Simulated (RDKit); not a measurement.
**C3H2NO− (SMILES C=C([O-])C#N) at 3 levels**

We compute a comparison of 3 runs (MMFF94, UFF, extended Hückel) of C3H2NO−. The job is set up through a Python script.

Program for the calculation: RDKit 2026.09.1.

2 further runs of the same task are left out: 2 set aside as unsound or not needed.

**1. The system as given**

C3H2NO− has 7 atoms, charge -1, and is taken as a singlet. SMILES: `C=C([O-])C#N`. The shape is that of a GFN2-xTB optimisation.

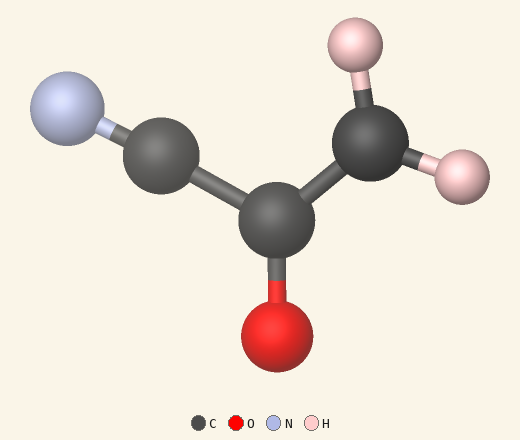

Viewed from a chosen angle; carbon dark grey, oxygen red, nitrogen light blue, hydrogen pink.

**2. The energy at MMFF94 (run 1)**

Input file mol.xyz:

```xyz
7

C      0.448030    -0.367250     0.868120
C     -0.558530     0.040220     0.037920
O     -1.811080     0.084490     0.237940
C     -0.071360     0.478870    -1.256330
N      0.265840     0.832740    -2.302410
H      0.247440    -0.724040     1.866640
H      1.479660    -0.345020     0.548130
```

Input file job.py:

```python
# MMFF94 energy with RDKit
import json
import numpy as np
from rdkit import Chem
from rdkit.Chem import AllChem
from rdkit.Chem import rdDetermineBonds

molecule = Chem.MolFromXYZFile("mol.xyz")
rdDetermineBonds.DetermineBonds(molecule, charge=-1)
print("perceived SMILES:", Chem.MolToSmiles(Chem.RemoveHs(molecule)))
symbols = [a.GetSymbol() for a in molecule.GetAtoms()]
start = molecule.GetConformer().GetPositions().copy()

props = AllChem.MMFFGetMoleculeProperties(molecule, mmffVariant="MMFF94")
ff = AllChem.MMFFGetMoleculeForceField(molecule, props)
e = ff.CalcEnergy()
g = np.array(ff.CalcGrad()).reshape(-1, 3)
print(f"MMFF94 energy {e:.5f} kcal/mol, gradient norm {np.linalg.norm(g):.4f} kcal/mol/angstrom")
print("atom  type  charge   gradient")
for i, a in enumerate(symbols):
    print(f"{a:<2}{i + 1:<3} {props.GetMMFFAtomType(i):4d} {props.GetMMFFPartialCharge(i):8.4f}  " + " ".join(f"{c:9.4f}" for c in g[i]))
names = ["Bond", "Angle", "StretchBend", "Oop", "Torsion", "VdW", "Ele"]
terms = []
for name in names:
    for other in names:
        getattr(props, f"SetMMFF{other}Term")(other == name)
    terms.append(AllChem.MMFFGetMoleculeForceField(molecule, props).CalcEnergy())
    print(f"{name:<12} {terms[-1]:11.5f} kcal/mol")
json.dump(dict(symbols=symbols, start=start.tolist(), energy=e, gradient=g.tolist(), charges_other=[props.GetMMFFPartialCharge(i) for i in range(len(symbols))], atom_types=[str(props.GetMMFFAtomType(i)) for i in range(len(symbols))], energy_term_names=names, energy_terms=terms), open("results.json", "w"))
```

Launch:

```sh
python job.py
```

The log of the run:

```text
perceived SMILES: C=C([O-])C#N
MMFF94 energy 30.11763 kcal/mol, gradient norm 62.8352 kcal/mol/angstrom
atom  type  charge   gradient
C 1      2  -0.3000    20.6030   -6.5496   12.3497
C 2      2  -0.0850   -24.4223    9.3448  -19.3362
O 3     35  -0.8500   -14.9159   -0.4522    5.0294
C 4      4   0.4921    31.7983    3.5665  -16.4447
N 5     42  -0.5571   -14.2870   -6.7050   20.9389
H 6      5   0.1500     4.7210    0.4024   -2.4684
H 7      5   0.1500    -3.4971    0.3930   -0.0687
Bond             1.52778 kcal/mol
Angle            2.70787 kcal/mol
StretchBend     -0.74440 kcal/mol
Oop              0.00000 kcal/mol
Torsion          0.00006 kcal/mol
VdW              2.62184 kcal/mol
Ele             24.00448 kcal/mol
```

Wall time 0.16 s (1 thread of Arm Neoverse V2, shared host).

**3. A single-point energy at UFF (run 2)**

Input file mol.sdf:

```

     RDKit          3D

  7  6  0  0  0  0  0  0  0  0999 V2000
    0.4480   -0.3672    0.8681 C   0  0  0  0  0  0  0  0  0  0  0  0
   -0.5585    0.0402    0.0379 C   0  0  0  0  0  0  0  0  0  0  0  0
   -1.8111    0.0845    0.2379 O   0  0  0  0  0  0  0  0  0  0  0  0
   -0.0714    0.4789   -1.2563 C   0  0  0  0  0  0  0  0  0  0  0  0
    0.2658    0.8327   -2.3024 N   0  0  0  0  0  0  0  0  0  0  0  0
    0.2474   -0.7240    1.8666 H   0  0  0  0  0  0  0  0  0  0  0  0
    1.4797   -0.3450    0.5481 H   0  0  0  0  0  0  0  0  0  0  0  0
  2  1  2  0
  3  2  1  0
  4  2  1  0
  5  4  3  0
  6  1  1  0
  7  1  1  0
M  CHG  1   3  -1
M  END
$$$$
```

Input file job.py:

```python
# UFF energy with RDKit
import json
import numpy as np
from rdkit import Chem
from rdkit.Chem import AllChem

m = Chem.MolFromMolFile("mol.sdf", removeHs=False)
symbols = [a.GetSymbol() for a in m.GetAtoms()]
start = m.GetConformer().GetPositions().copy()

ff = AllChem.UFFGetMoleculeForceField(m)
e = ff.CalcEnergy()
g = np.array(ff.CalcGrad()).reshape(-1, 3)
print(f"UFF energy {e:.5f} kcal/mol, gradient norm {np.linalg.norm(g):.4f} kcal/mol/angstrom")
json.dump(dict(symbols=symbols, start=start.tolist(), energy=e, gradient=g.tolist()), open("results.json", "w"))
```

Launch:

```sh
python job.py
```

The log of the run:

```text
UFF energy 16.33938 kcal/mol, gradient norm 275.5454 kcal/mol/angstrom
```

It took 0.14 s on 1 thread of Arm Neoverse V2, shared host.

**4. Energy and one-electron properties at extended Hückel (run 3)**

mol.xyz is that of step 2.

Input file run.py:

```python
import json
import numpy as np
from rdkit import Chem
from rdkit.Chem import AllChem
from rdkit.Chem import rdDetermineBonds
from rdkit.Chem import rdEHTTools

molecule = Chem.MolFromXYZFile("mol.xyz")
symbols = [a.GetSymbol() for a in molecule.GetAtoms()]
start = molecule.GetConformer().GetPositions().copy()

molecule.GetAtomWithIdx(0).SetFormalCharge(-1)  # sets the electron count
ok, res = rdEHTTools.RunMol(molecule, keepOverlapAndHamiltonianMatrices=True)
if not ok:
    raise RuntimeError("the extended Hueckel run failed")
eps = np.array(res.GetOrbitalEnergies())
nel = res.numElectrons
homo = (nel + 1) // 2 - 1
print(f"{res.numOrbitals} orbitals, {nel} valence electrons, sum of one-electron energies {res.totalEnergy:.4f} eV")
for i in range(max(0, homo - 8), min(len(eps), homo + 4)):
    print(f"{i + 1:4d} {eps[i]:10.4f} eV", "(HOMO)" if i == homo else "(LUMO)" if i == homo + 1 else "")
q = np.array(res.GetAtomicCharges())
print("Mulliken charges:", " ".join(f"{a}{i + 1}={c:+.3f}" for i, (a, c) in enumerate(zip(symbols, q))))
op = res.GetReducedOverlapPopulationMatrix()
pairs = [(k, i, op[i * (i + 1) // 2 + k]) for i in range(len(symbols)) for k in range(i) if abs(op[i * (i + 1) // 2 + k]) > 0.1]
print("reduced overlap populations above 0.1")
for k, i, p in pairs:
    print(f"  {symbols[k]}{k + 1}-{symbols[i]}{i + 1} {p:7.3f}")
json.dump(dict(symbols=symbols, start=start.tolist(), energy=res.totalEnergy * 23.060548, homo=eps[homo], lumo=eps[homo + 1] if homo + 1 < len(eps) else None, orbital_energies=eps.round(4).tolist(), charges_mulliken=q.tolist(), bond_orders=[[k + 1, i + 1, round(p, 4)] for k, i, p in pairs], nel=nel), open("results.json", "w"))
```

Launch:

```sh
python run.py
```

The log of the run:

```text
22 orbitals, 26 valence electrons, sum of one-electron energies -487.6563 eV
   5   -16.7726 eV
   6   -15.6336 eV
   7   -15.5463 eV
   8   -15.3358 eV
   9   -14.6966 eV
  10   -14.6323 eV
  11   -14.5571 eV
  12   -13.0171 eV
  13   -12.5223 eV (HOMO)
  14    -9.1569 eV (LUMO)
  15    -7.8260 eV
  16    -5.4286 eV
Mulliken charges: C1=-0.230 C2=+0.622 O3=-1.288 C4=+0.773 N5=-0.970 H6=+0.044 H7=+0.048
reduced overlap populations above 0.1
  C1-C2   1.189
  C2-O3   0.720
  C2-C4   0.895
  C4-N5   1.665
  C1-H6   0.788
  C1-H7   0.799
```

Wall time 0.14 s (1 thread of Arm Neoverse V2, shared host).

Atomic charges (e):

```tsv
atom	Mulliken
C1	-0.230
C2	+0.622
O3	-1.288
C4	+0.773
N5	-0.970
H6	+0.044
H7	+0.048
```

**5. Overview of the runs**

```tsv
run	level	task	energy (Eh)	largest force (eV/Å)	wall time
1	MMFF94	energy	0.047996	1.560	0.16 s
2	UFF	energy	0.026038	9.838	0.14 s
3	extended Hückel	properties	-17.921039	–	0.14 s
```

**6. What came out**

| quantity | value |
| --- | --- |
| run 3: sum of orbital energies | -17.92104 Eh |
| run 3: HOMO energy | -12.52 eV |
| run 3: LUMO energy | -9.16 eV |
| run 3: HOMO–LUMO gap | 3.37 eV |

What this shows: Force-field and semi-empirical energies have zeros of their own, so their totals don't compare. All runs together took 0.44 s, the longest 0.16 s.
